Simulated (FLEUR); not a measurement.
# Collinear magnetic orders of Os/1 ML Co on Os(0001), fcc site, 2 substrate layers with FLEUR, part 2 of 3

Does Os/1 ML Co on Os(0001), fcc site, 2 substrate layers prefer parallel or opposed moments?

FLEUR MaX-R8.1; PBE; all-electron FLAPW film, Dirac cores, scalar-relativistic bands.

So far, largest spin moment in the muffin-tin sphere (μB): step 2 (order 1, typed as ferro +) 1.37.

## 3. Order 2, typed as antiferro q=(0,1/2,0) +-

Reversing part of the moments tests the sign of the couplings between them.

This order needs a doubled cell of 8 atoms. The mesh is halved along the doubled vector, so that both cells sample the same points. The k list default-1 (kpts.xml, not shown) is a Γ-centred 12×6×1 mesh.

Contents of inp.xml:

```
<?xml version="1.0" encoding="UTF-8" standalone="no"?>
<fleurInput fleurInputVersion="0.39">
   <comment>
      CoOs3
   </comment>
   <calculationSetup>
      <cutoffs Kmax="3.6" Gmax="10.8" GmaxXC="10.8" numbands="0"/>
      <scfLoop itmax="120" minDistance="0.00002" maxIterBroyd="25" imix="Anderson" alpha="0.03" precondParam="0.0" spinf="2.0" sdNocoIR="T"/>
      <coreElectrons ctail="T" frcor="F" kcrel="0" coretail_lmax="0"/>
      <xcFunctional name="pbe" relativisticCorrections="F"/>
      <magnetism jspins="2"/>
      <soc l_soc="F" theta="0.0" phi="0.0" spav="F"/>
      <expertModes spex="0" secvar="F"/>
      <geometryOptimization l_f="F" forcealpha="1.0" forcemix="BFGS" epsdisp="0.00001" epsforce="0.00001"/>
      <ldaU l_linMix="F" mixParam="0.05" spinf="1.0"/>
   </calculationSetup>
   <cell>
      <bzIntegration valenceElectrons="118.0" mode="hist" fermiSmearingEnergy="0.00183747">
         <kPointListSelection listName="default-1"/>
         <xi:include xmlns:xi="http://www.w3.org/2001/XInclude" href="kpts.xml"> </xi:include>
      </bzIntegration>
      <xi:include xmlns:xi="http://www.w3.org/2001/XInclude" href="sym.xml"> </xi:include>
      <filmLattice scale="1.0" dVac="17.47" dTilda="19.97">
         <bravaisMatrixFilm>
            <row-1>    5.1667001972688604     0.0000000000000000</row-1>
            <row-2>   -5.1667001972688604     8.9489870356557599</row-2>
         </bravaisMatrixFilm>
         <vacuumEnergyParameters vacuum="1" spinUp="-.25" spinDown="-.25"/>
         <vacuumEnergyParameters vacuum="2" spinUp="-.25" spinDown="-.25"/>
      </filmLattice>
   </cell>
   <atomSpecies>
      <species name="Osmium (Os)" element="Os" atomicNumber="76">
         <mtSphere radius="2.35" gridPoints="777" logIncrement="0.017"/>
         <atomicCutoffs lmax="10" lnonsphr="8"/>
         <electronConfig flipSpins="F">
            <coreConfig>(1s1/2) (2s1/2) (2p1/2) (2p3/2) (3s1/2) (3p1/2) (3p3/2) (4s1/2) (3d3/2) (3d5/2) (4p1/2) (4p3/2) (5s1/2) (4d3/2) (4d5/2) (4f5/2) (4f7/2)</coreConfig>
            <valenceConfig>(5p1/2) (5p3/2) (6s1/2) (5d3/2) (5d5/2)</valenceConfig>
            <stateOccupation state="(5d3/2)" spinUp="1.200000" spinDown="1.200000"/>
            <stateOccupation state="(5d5/2)" spinUp="1.800000" spinDown="1.800000"/>
         </electronConfig>
         <energyParameters s="6" p="6" d="5" f="5"/>
         <lo type="SCLO" l="1" n="5" eDeriv="0"/>
      </species>
      <species name="Cobalt (Co2.000" element="Co" atomicNumber="27">
         <mtSphere radius="2.35" gridPoints="777" logIncrement="0.016"/>
         <atomicCutoffs lmax="10" lnonsphr="8"/>
         <electronConfig flipSpins="F">
            <coreConfig>(1s1/2) (2s1/2) (2p1/2) (2p3/2)</coreConfig>
            <valenceConfig>(3s1/2) (3p1/2) (3p3/2) (4s1/2) (3d3/2) (3d5/2)</valenceConfig>
            <stateOccupation state="(3d3/2)" spinUp="1.5" spinDown="1.3"/>
            <stateOccupation state="(3d5/2)" spinUp="3.0" spinDown="1.2"/>
         </electronConfig>
         <energyParameters s="4" p="4" d="3" f="4"/>
         <lo type="SCLO" l="0" n="3" eDeriv="0"/>
         <lo type="SCLO" l="1" n="3" eDeriv="0"/>
      </species>
      <species name="Cobalt (Co-2.000" element="Co" atomicNumber="27">
         <mtSphere radius="2.35" gridPoints="777" logIncrement="0.016"/>
         <atomicCutoffs lmax="10" lnonsphr="8"/>
         <electronConfig flipSpins="F">
            <coreConfig>(1s1/2) (2s1/2) (2p1/2) (2p3/2)</coreConfig>
            <valenceConfig>(3s1/2) (3p1/2) (3p3/2) (4s1/2) (3d3/2) (3d5/2)</valenceConfig>
            <stateOccupation state="(3d3/2)" spinUp="1.3" spinDown="1.5"/>
            <stateOccupation state="(3d5/2)" spinUp="1.2" spinDown="3.0"/>
         </electronConfig>
         <energyParameters s="4" p="4" d="3" f="4"/>
         <lo type="SCLO" l="0" n="3" eDeriv="0"/>
         <lo type="SCLO" l="1" n="3" eDeriv="0"/>
      </species>
   </atomSpecies>
   <atomGroups>
      <atomGroup species="Osmium (Os)">
         <filmPos label="                   1">.0000000000 .0000000000 -5.9853690091</filmPos>
         <force calculate="T" relaxXYZ="TTT"/>
      </atomGroup>
      <atomGroup species="Osmium (Os)">
         <filmPos label="                   2">.0000000000 1.000/2.000 -5.9853690091</filmPos>
         <force calculate="T" relaxXYZ="TTT"/>
      </atomGroup>
      <atomGroup species="Osmium (Os)">
         <filmPos label="                   3">-1.000/3.000 1.000/6.000 -1.9038207639</filmPos>
         <force calculate="T" relaxXYZ="TTT"/>
      </atomGroup>
      <atomGroup species="Osmium (Os)">
         <filmPos label="                   4">-1.000/3.000 -1.000/3.000 -1.9038207639</filmPos>
         <force calculate="T" relaxXYZ="TTT"/>
      </atomGroup>
      <atomGroup species="Cobalt (Co2.000">
         <filmPos label="                   5">1.000/3.000 1.000/3.000 2.0407741226</filmPos>
         <force calculate="T" relaxXYZ="TTT"/>
      </atomGroup>
      <atomGroup species="Cobalt (Co-2.000">
         <filmPos label="                   6">1.000/3.000 -1.000/6.000 2.0407741226</filmPos>
         <force calculate="T" relaxXYZ="TTT"/>
      </atomGroup>
      <atomGroup species="Osmium (Os)">
         <filmPos label="                   7">.0000000000 .0000000000 5.9853690091</filmPos>
         <force calculate="T" relaxXYZ="TTT"/>
      </atomGroup>
      <atomGroup species="Osmium (Os)">
         <filmPos label="                   8">.0000000000 1.000/2.000 5.9853690091</filmPos>
         <force calculate="T" relaxXYZ="TTT"/>
      </atomGroup>
   </atomGroups>
   <output dos="F" band="F" slice="F">
      <bandDOS minEnergy="-.5*Htr" maxEnergy="0.5*Htr" sigma="0.015" storeEVData="T"/>
      <plotting iplot="0" polar="F">
         <plot TwoD="T" vec1="  1.0  0.0  0.0" vec2="  0.0  1.0  0.0" vec3="  0.0  0.0  1.0" zero="  0.0  0.0 -0.5" file="plot"/>
      </plotting>
      <moessbauerParams electricFieldGradient="F" isomerShift="F" coreHyperfine="F" valenceHyperfine="F"/>
   </output>
</fleurInput>
```

Contents of crystal.txt:

```
CoOs3
&input film=T cartesian=F /
2.73410000000  0.00000000000  0.00000000000
-2.73410000000  4.73560000000  0.00000000000
0.00000000000  0.00000000000  1.00000000000
1.8897261246
1.0 1.0 1.0

8
76 0.00000000000  0.00000000000  -5.98536900914
76 0.00000000000  0.50000000000  -5.98536900914
76 0.66666650000  0.16666650000  -1.90382076392
76 0.66666650000  0.66666650000  -1.90382076392
27 0.33333350000  0.33333350000  2.04077412261 : 2.000
27 0.33333350000  0.83333350000  2.04077412261 : -2.000
76 0.00000000000  0.00000000000  5.98536900914
76 0.00000000000  0.50000000000  5.98536900914

&kpt div1=12 div2=6 div3=1 gamma=T /
```

The run is started by

```
$ OMP_NUM_THREADS=1 inpgen -f crystal.txt > inpgen.log  # inp.xml is then edited as shown
$ OMP_NUM_THREADS=1 mpirun -n 4 fleur_MPI > fleur.log
```

What it wrote:

```text
[banner, memory and clock lines left out]
Welcome to FLEUR        (www.flapw.de)
      MaX-Release 8.1          (www.max-centre.eu)

 ========== k-point set info ==========
 Selected k-point list: default-1
 k-point list type: mesh
 0 x 0 x 0
 Number of k points: 40

 ------------Calculation Setup---------------------------
 Number of PE/node        :            4
 Number of OMP-threads    :            1
 k-points in parallel     :            4
 pe's per k-point         :            1
 No of k-point loops      :           10
 Eigenvalue solver        :       lapack
 Number of basis functions:          800
 Approximate size of matrices (H+S) per k-point:         0.019 GB
 Iteration:     1   Distance:      32.24390757 me/bohr^3
 Iteration:     2   Distance:      16.89332569 me/bohr^3
 Iteration:     3   Distance:      13.96530161 me/bohr^3
 Iteration:     4   Distance:      13.33592837 me/bohr^3
 Iteration:     5   Distance:      11.37358967 me/bohr^3
 Iteration:     6   Distance:       9.39602858 me/bohr^3
 Iteration:     7   Distance:       6.94757288 me/bohr^3
 Iteration:     8   Distance:       4.71774625 me/bohr^3
 Iteration:     9   Distance:       5.13783516 me/bohr^3
 Iteration:    10   Distance:       4.30012734 me/bohr^3
[... 48 iterations left out ...]
 Iteration:    59   Distance:       0.00011413 me/bohr^3
 Iteration:    60   Distance:       0.00010217 me/bohr^3
 Iteration:    61   Distance:       0.00016438 me/bohr^3
 Iteration:    62   Distance:       0.00010513 me/bohr^3
 Iteration:    63   Distance:       0.00004655 me/bohr^3
 Iteration:    64   Distance:       0.00004096 me/bohr^3
 Iteration:    65   Distance:       0.00003900 me/bohr^3
 Iteration:    66   Distance:       0.00005963 me/bohr^3
 Iteration:    67   Distance:       0.00002385 me/bohr^3
 Iteration:    68   Distance:       0.00001593 me/bohr^3

 ********************************************************************
 Run finished successfully
 Stop message:
   all done
 ********************************************************************

--- out.xml (last complete iteration) ---
<iteration numberForCurrentRun="   68" overallNumber="   68">
         [... left out ...]
         <bandgap value="0.0000000039" units="eV"/>
         <sumValenceSingleParticleEnergies value="-131.6954849014" units="Htr"/>
         <FermiEnergy value="-0.2046767038" units="Htr"/>
         <valenceDensity>
            <mtCharges spin="1">
               <mtCharge atomType="1" total="5.8310137" s="0.1989190" p="3.1082430" d="2.4978980" f="0.0205962"/>
               <mtCharge atomType="2" total="5.8510420" s="0.2003093" p="3.1081445" d="2.5166631" f="0.0205980"/>
               <mtCharge atomType="3" total="5.8823000" s="0.1998136" p="3.1370144" d="2.5113529" f="0.0274798"/>
               <mtCharge atomType="4" total="5.8704683" s="0.2004872" p="3.1383360" d="2.4974513" f="0.0275444"/>
               <mtCharge atomType="5" total="8.5128576" s="1.2099128" p="3.2236333" d="4.0571274" f="0.0170300"/>
               <mtCharge atomType="6" total="7.6204497" s="1.2036464" p="3.2197591" d="3.1746123" f="0.0171721"/>
               <mtCharge atomType="7" total="5.7684434" s="0.2032066" p="3.0940338" d="2.4499055" f="0.0170783"/>
               <mtCharge atomType="8" total="5.8368054" s="0.2034731" p="3.0942338" d="2.5179485" f="0.0169832"/>
            </mtCharges>
            <mtCharges spin="2">
               <mtCharge atomType="1" total="5.8510420" s="0.2003093" p="3.1081445" d="2.5166631" f="0.0205980"/>
               <mtCharge atomType="2" total="5.8310137" s="0.1989190" p="3.1082430" d="2.4978980" f="0.0205962"/>
               <mtCharge atomType="3" total="5.8704684" s="0.2004872" p="3.1383360" d="2.4974513" f="0.0275444"/>
               <mtCharge atomType="4" total="5.8823000" s="0.1998136" p="3.1370144" d="2.5113529" f="0.0274798"/>
               <mtCharge atomType="5" total="7.6204498" s="1.2036463" p="3.2197590" d="3.1746125" f="0.0171721"/>
               <mtCharge atomType="6" total="8.5128578" s="1.2099128" p="3.2236333" d="4.0571275" f="0.0170300"/>
               <mtCharge atomType="7" total="5.8368054" s="0.2034731" p="3.0942338" d="2.5179485" f="0.0169832"/>
               <mtCharge atomType="8" total="5.7684435" s="0.2032067" p="3.0940338" d="2.4499056" f="0.0170783"/>
            </mtCharges>
            <spinDependentCharge spin="1" total="59.0000002" interstitial="7.4906023" mtSpheres="51.1733801" vacuum1="0.1691809" vacuum2="0.1668370"/>
            <spinDependentCharge spin="2" total="59.0000006" interstitial="7.4906022" mtSpheres="51.1733805" vacuum1="0.1691809" vacuum2="0.1668370"/>
            <totalCharge value="118.0000008160"/>
         </valenceDensity>
         [... left out ...]
         <coreStates atomType="     7" atomicNumber=" 76" spin="1" kinEnergy="   9748.1741863652" eigValSum="  -5315.1096107424" lostElectrons=" 0.003001">
            <state n="1" l="0" j="0.5" energy="-2711.0463757441" weight="1.0000000000"/>
            <state n="2" l="0" j="0.5" energy="-471.8245211250" weight="1.0000000000"/>
            <state n="2" l="1" j="0.5" energy="-451.6658783084" weight="1.0000000000"/>
            <state n="2" l="1" j="1.5" energy="-395.3857084924" weight="2.0000000000"/>
            <state n="3" l="0" j="0.5" energy="-109.8094025424" weight="1.0000000000"/>
            <state n="3" l="1" j="0.5" energy="-100.8079317055" weight="1.0000000000"/>
            <state n="3" l="1" j="1.5" energy="-88.5342295187" weight="2.0000000000"/>
            <state n="4" l="0" j="0.5" energy="-23.1912146375" weight="1.0000000000"/>
            <state n="3" l="2" j="1.5" energy="-73.4874178601" weight="2.0000000000"/>
            <state n="3" l="2" j="2.5" energy="-70.8292687073" weight="3.0000000000"/>
            <state n="4" l="1" j="0.5" energy="-19.4159876358" weight="1.0000000000"/>
[... rest left out ...]
```

It took 33 min on 4 MPI ranks of Intel Xeon Platinum 8259CL at 2.50GHz (Skylake/Cascade Lake), shared host; peak memory 3.1 GiB.

Spin moment in the muffin-tin sphere by atom:

| atom | spin moment in the muffin-tin sphere (μB) |
| --- | --- |
| Os1 | -0.020 |
| Os2 | 0.020 |
| Os3 | 0.012 |
| Os4 | -0.012 |
| Co5 | 0.892 |
| Co6 | -0.892 |
| Os7 | -0.068 |
| Os8 | 0.068 |

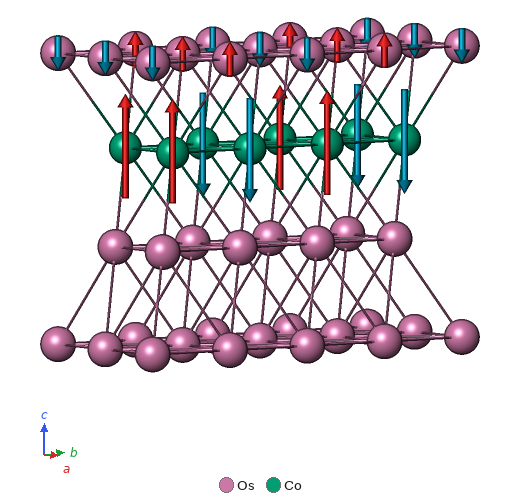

Spin moment in the muffin-tin sphere as arrows, the longest 0.892 μB. Up and down stand for the sign. Arrows give size and sign along the axis of quantisation, drawn up and down the page. Each arrow also spans its atom, so small moments look longer than they are. The two directions have two colours. 2×2×1 cells are drawn. Some periodic images of atoms are drawn too.

Numbers from this step:

```
free energy                                                       : -2897430.4032 eV
program's band gap on this mesh (in a metal only a level spacing) : 3.90e-9 eV
magnetization                                                     : 0 μB
final state                                                       : antiferromagnetic
```

It lies 60.1 meV a seeded atom over the first start, and its largest moment is 0.892 μB against 1.37 μB.

## 4. Start 3: no spin polarisation

A spinless run gives the zero against which the gain from the moments is read.

The k list default-1 (kpts.xml, not shown) is a Γ-centred 12×12×1 mesh.

Contents of inp.xml:

```
<?xml version="1.0" encoding="UTF-8" standalone="no"?>
<fleurInput fleurInputVersion="0.39">
   <comment>
      CoOs3
   </comment>
   <calculationSetup>
      <cutoffs Kmax="3.6" Gmax="10.8" GmaxXC="10.8" numbands="0"/>
      <scfLoop itmax="120" minDistance="0.00002" maxIterBroyd="25" imix="Anderson" alpha="0.03" precondParam="0.0" spinf="2.0" sdNocoIR="T"/>
      <coreElectrons ctail="T" frcor="F" kcrel="0" coretail_lmax="0"/>
      <xcFunctional name="pbe" relativisticCorrections="F"/>
      <magnetism jspins="1"/>
      <soc l_soc="F" theta="0.0" phi="0.0" spav="F"/>
      <expertModes spex="0" secvar="F"/>
      <geometryOptimization l_f="F" forcealpha="1.0" forcemix="BFGS" epsdisp="0.00001" epsforce="0.00001"/>
      <ldaU l_linMix="F" mixParam="0.05" spinf="1.0"/>
   </calculationSetup>
   <cell>
      <bzIntegration valenceElectrons="59.0" mode="hist" fermiSmearingEnergy="0.00183747">
         <kPointListSelection listName="default-1"/>
         <xi:include xmlns:xi="http://www.w3.org/2001/XInclude" href="kpts.xml"> </xi:include>
      </bzIntegration>
      <xi:include xmlns:xi="http://www.w3.org/2001/XInclude" href="sym.xml"> </xi:include>
      <filmLattice scale="1.0" dVac="17.47" dTilda="19.97">
         <bravaisMatrixFilm>
            <row-1>    5.1667001356448914     0.0000000143052268</row-1>
            <row-2>   -2.5833500802096001     4.4744935640505812</row-2>
         </bravaisMatrixFilm>
         <vacuumEnergyParameters vacuum="1" spinUp="-.25" spinDown="-.25"/>
         <vacuumEnergyParameters vacuum="2" spinUp="-.25" spinDown="-.25"/>
      </filmLattice>
   </cell>
   <atomSpecies>
      <species name="Osmium (Os)" element="Os" atomicNumber="76">
         <mtSphere radius="2.35" gridPoints="777" logIncrement="0.017"/>
         <atomicCutoffs lmax="10" lnonsphr="8"/>
         <electronConfig flipSpins="F">
            <coreConfig>(1s1/2) (2s1/2) (2p1/2) (2p3/2) (3s1/2) (3p1/2) (3p3/2) (4s1/2) (3d3/2) (3d5/2) (4p1/2) (4p3/2) (5s1/2) (4d3/2) (4d5/2) (4f5/2) (4f7/2)</coreConfig>
            <valenceConfig>(5p1/2) (5p3/2) (6s1/2) (5d3/2) (5d5/2)</valenceConfig>
            <stateOccupation state="(5d3/2)" spinUp="1.200000" spinDown="1.200000"/>
            <stateOccupation state="(5d5/2)" spinUp="1.800000" spinDown="1.800000"/>
         </electronConfig>
         <energyParameters s="6" p="6" d="5" f="5"/>
         <lo type="SCLO" l="1" n="5" eDeriv="0"/>
      </species>
      <species name="Cobalt (Co)" element="Co" atomicNumber="27">
         <mtSphere radius="2.35" gridPoints="777" logIncrement="0.016"/>
         <atomicCutoffs lmax="10" lnonsphr="8"/>
         <electronConfig flipSpins="F">
            <coreConfig>(1s1/2) (2s1/2) (2p1/2) (2p3/2)</coreConfig>
            <valenceConfig>(3s1/2) (3p1/2) (3p3/2) (4s1/2) (3d3/2) (3d5/2)</valenceConfig>
            <stateOccupation state="(3d3/2)" spinUp="1.400000" spinDown="1.400000"/>
            <stateOccupation state="(3d5/2)" spinUp="2.100000" spinDown="2.100000"/>
         </electronConfig>
         <energyParameters s="4" p="4" d="3" f="4"/>
         <lo type="SCLO" l="0" n="3" eDeriv="0"/>
         <lo type="SCLO" l="1" n="3" eDeriv="0"/>
      </species>
   </atomSpecies>
   <atomGroups>
      <atomGroup species="Osmium (Os)">
         <filmPos label="                   1">.0000000000 .0000000000 -5.9853690091</filmPos>
         <force calculate="T" relaxXYZ="TTT"/>
      </atomGroup>
      <atomGroup species="Osmium (Os)">
         <filmPos label="                   2">-1.000/3.000 1.000/3.000 -1.9038207639</filmPos>
         <force calculate="T" relaxXYZ="TTT"/>
      </atomGroup>
      <atomGroup species="Cobalt (Co)">
         <filmPos label="                   3">1.000/3.000 -1.000/3.000 2.0407741226</filmPos>
         <force calculate="T" relaxXYZ="TTT"/>
      </atomGroup>
      <atomGroup species="Osmium (Os)">
         <filmPos label="                   4">.0000000000 .0000000000 5.9853690091</filmPos>
         <force calculate="T" relaxXYZ="TTT"/>
      </atomGroup>
   </atomGroups>
   <output dos="F" band="F" slice="F">
      <bandDOS minEnergy="-.5*Htr" maxEnergy="0.5*Htr" sigma="0.015" storeEVData="T"/>
      <plotting iplot="0" polar="F">
         <plot TwoD="T" vec1="  1.0  0.0  0.0" vec2="  0.0  1.0  0.0" vec3="  0.0  0.0  1.0" zero="  0.0  0.0 -0.5" file="plot"/>
      </plotting>
      <moessbauerParams electricFieldGradient="F" isomerShift="F" coreHyperfine="F" valenceHyperfine="F"/>
   </output>
</fleurInput>
```

Contents of crystal.txt:

```
CoOs3
&input film=T cartesian=F /
2.73409996739  0.00000000757  0.00000000000
-1.36704999025  2.36780002446  0.00000000000
0.00000000000  0.00000000000  1.00000000000
1.8897261246
1.0 1.0 1.0

4
76 0.00000000000  0.00000000000  -5.98536900914
76 0.66666666667  0.33333333333  -1.90382076392
27 0.33333333333  0.66666666667  2.04077412261
76 0.00000000000  0.00000000000  5.98536900914

&kpt div1=12 div2=12 div3=1 gamma=T /
```

What it wrote:

```text
[banner, memory and clock lines left out]
Welcome to FLEUR        (www.flapw.de)
      MaX-Release 8.1          (www.max-centre.eu)

 ========== k-point set info ==========
 Selected k-point list: default-1
 k-point list type: mesh
 0 x 0 x 0
 Number of k points: 20

 [... set-up left out ...]
 Iteration:     1   Distance:      35.49362190 me/bohr^3
 Iteration:     2   Distance:      15.65982763 me/bohr^3
 Iteration:     3   Distance:      15.18693196 me/bohr^3
 Iteration:     4   Distance:      15.79319788 me/bohr^3
 Iteration:     5   Distance:      10.24091965 me/bohr^3
[...]
<FermiEnergy value="-0.2054718510" units="Htr"/>
         [... left out ...]
         <totalEnergy value="   -53239.2991440375" units="Htr">
            <sumOfEigenvalues value="   -32751.1811727759">
               <coreElectrons value="-32685.3444762026"/>
               <valenceElectrons value="-65.8366965733"/>
            </sumOfEigenvalues>
         [... left out ...]
            <freeEnergy value="-53239.3011533813"/>
            <extrapolationTo0K value="-53239.3001487094"/>
         </totalEnergy>
         <densityConvergence units="me/bohr^3">
            <chargeDensity spin="1" distance="0.0000135475"/>
         </densityConvergence>
      </iteration>
```

The job ended after 59 s (4 MPI ranks; peak memory 0.4 GiB; 3.9 min of CPU time).

Read from the output:

```
free energy                                                       : -1448715.1872 eV
program's band gap on this mesh (in a metal only a level spacing) : 0.01222 eV
final state                                                       : non-magnetic (no spin polarisation)
```

It lies 74.5 meV a seeded atom over the first start.

(Continued in part 3 of 3.)

[Logs and program files are shortened in this print: banners, set-up blocks, solver, clock and traceback lines can be left out without a mark of their own.]

[Logs are printed without paths, hosts, clocks, repeated set-up lines and the standing remarks that a program may print on its own settings, such as how far it seeks lower states.]

[Hosts, paths, dates, database ids (printed as entryN), source tags and the programs' standing remarks are cut or masked in the printed files.]

[Where a cell is said to come from a database of computed structures, the database is the Materials Project.]
